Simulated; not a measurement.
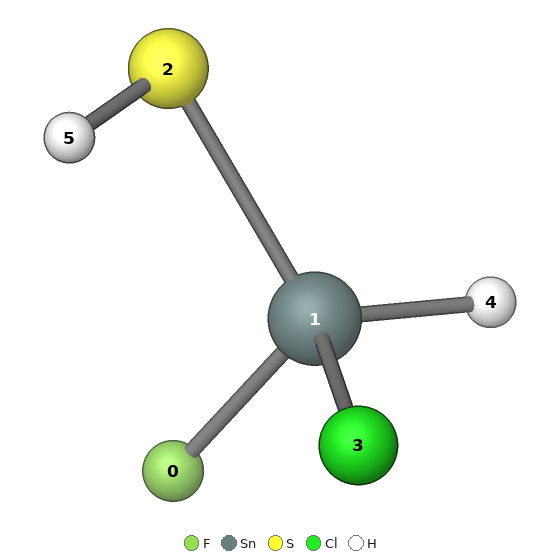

The picture shows the input geometry. Atoms are numbered from 0, in the order of the input.

Input file:

```yaml
crystal:
  periodic: [false, false, false]
  atoms:
    - {symbol: F, position_ang: [-1.817070, 0.320640, -0.819224]}
    - {symbol: Sn, position_ang: [0.043977, -0.034279, -0.570848]}
    - {symbol: S, position_ang: [0.793988, 1.204167, 1.300798]}
    - {symbol: Cl, position_ang: [0.076842, -2.288117, -0.081180]}
    - {symbol: H, position_ang: [0.828378, 0.318379, -2.028884]}
    - {symbol: H, position_ang: [0.115984, 0.415208, 2.153137]}
basis:
  gaussian: {orbitals: def2-SVP}
hamiltonian: {xc: {name: BLYP}, dispersion: d3bjatm}
md: {timestep: 1 fs, n_steps: 30, ensemble: nve, temperature: 1000, initial_velocities: maxwell_boltzmann, seed: 131}
```

It was started with:

```sh
dft run in.yaml --threads 2 --pin off --events-out ev --progress --plain --max-ram 22528MiB --backend cpu
```

Result (its end):

```
mean field -31929.36517951 eV, -1173.3825278458 hartree, gradient 5.9e-5 eV, S^2 0.000000; 1 other end points of the search recorded, 0 dependent functions left out
the calculation of the forces begins
reference -31929.36550693 eV, -1173.3825398783 hartree; 33, 33 occupied and 53, 53 virtual orbitals, 955 factors
md step    30: t =    30.00 fs  T =   493.7 K  F+E_penalty+E_count = -31929.69795276 eV  E_kin = 0.255239 eV  conserved = -31929.44271338 eV  (28 SCF iters, 3 dispersion substeps)
Total energy: -31929.69828018 eV, -1173.3947690699 hartree
Atom 0 at    -1.909443     0.384252    -0.662663 Å, force     1.351386    -0.345424    -0.207692 eV/Å
Atom 1 at     0.078176    -0.076479    -0.631678 Å, force    -1.452234     1.395225     1.805470 eV/Å
Atom 2 at     0.782220     1.416759     1.476946 Å, force    -0.607342    -1.405007    -0.595629 eV/Å
Atom 3 at     0.023911    -2.375867    -0.124153 Å, force     0.113563    -0.241934     0.044089 eV/Å
Atom 4 at     0.787300     0.250270    -2.146147 Å, force     0.168342     0.090362    -0.282533 eV/Å
Atom 5 at     0.106341     0.578631     2.392236 Å, force     0.426286     0.506779    -0.763705 eV/Å
Dipole moment:     0.454114     0.009166    -0.173805 e Å
```

The run converged.

Time and hardware: the run behind this (6 atoms in its input) took 39 s of wall time on 2 threads of AMD EPYC 7R13. The host was shared with other jobs. The program was a development build.
